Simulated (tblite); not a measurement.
# Frequency calculation, with input and output: C4H5B

C4H5B, computed with GFN2-xTB harmonic vibrations, gas phase (tblite 0.8.0).

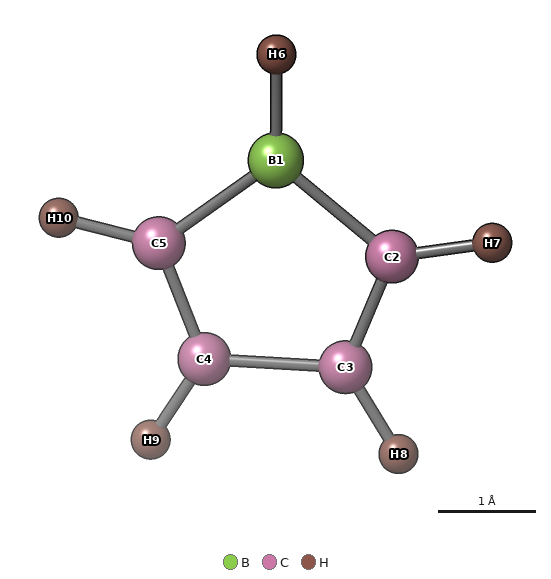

*The structure as given in the input (ball-and-stick view, seen at a tilt; atoms are numbered from 1 in the order of the input).*

Bond lengths as drawn: B–C 1.58 Å, B–H 1.16 Å, C–C 1.34 to 1.49 Å and C–H 1.08 Å.

## Input
```
{"job": {"kind": "ir", "xc": "GFN2-xTB", "basis": "xTB"}, "charge": 0, "multiplicity": 1}
B     -0.082610     1.303776     0.114907
C     -1.235515     0.260603    -0.138362
C     -0.674997    -0.951576    -0.187665
C      0.797216    -0.874456     0.011065
C      1.197587     0.388109     0.189174
H     -0.158568     2.461483     0.220338
H     -2.294480     0.421035    -0.260427
H     -1.172513    -1.895886    -0.348065
H      1.412706    -1.761070     0.003017
H      2.228940     0.657290     0.350964
```

The first line tells a small driver script what to run in tblite; the rest is the geometry in Å.

Machine: 1 CPU thread, shared host.

Launch command:
```bash
OMP_NUM_THREADS=1 python <driver script> task.json out
```

## Output
```
mode    cm-1     km/mol
  1     133.3      0.86
  2     371.9      0.01
  3     610.2     17.52
  4     690.2      0.41
  5     690.6      2.99
  6     788.3    170.36
  7     803.2      0.02
  8     822.3      0.21
  9     894.1     14.93
 10     897.8      0.00
 11     918.9      0.01
 12    1012.8      4.51
 13    1062.6     50.08
 14    1100.5      6.41
 15    1114.6      2.66
 16    1242.4      1.57
 17    1299.2     16.31
 18    1592.3     16.35
 19    1608.6      1.12
 20    2692.6    144.81
 21    3074.6     10.18
 22    3081.8     80.30
 23    3102.2    120.17
 24    3104.8      8.11
ZPE 195.648  H(298)-E 210.641  G(298)-E 126.008 kJ/mol  S 283.86 J/(mol K)
```

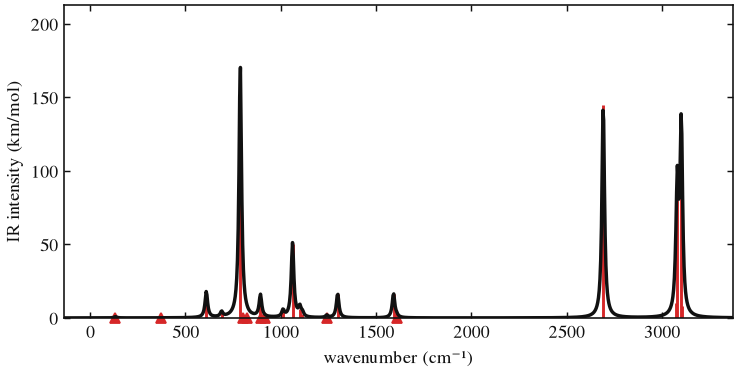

*Harmonic infrared spectrum, unscaled: sticks (degenerate modes added up, dark ones marked on the axis) with a Lorentzian envelope of 16 cm⁻¹ full width, scaled to the tallest stick.*

24 modes from 133 to 3105 cm⁻¹, none imaginary. The strongest line is at 788 cm⁻¹ (170 km/mol).

## Key numbers

- outcome: converged
- total energy: −333.3896 eV
- zero-point energy: 46.7610 kcal/mol
- peak memory: 0.19 GiB

Time and hardware: the GFN2-xTB harmonic vibrations run behind this (10 atoms in its input) needed 0.3 s on one thread of Arm Neoverse N1. The machine was shared with other jobs.
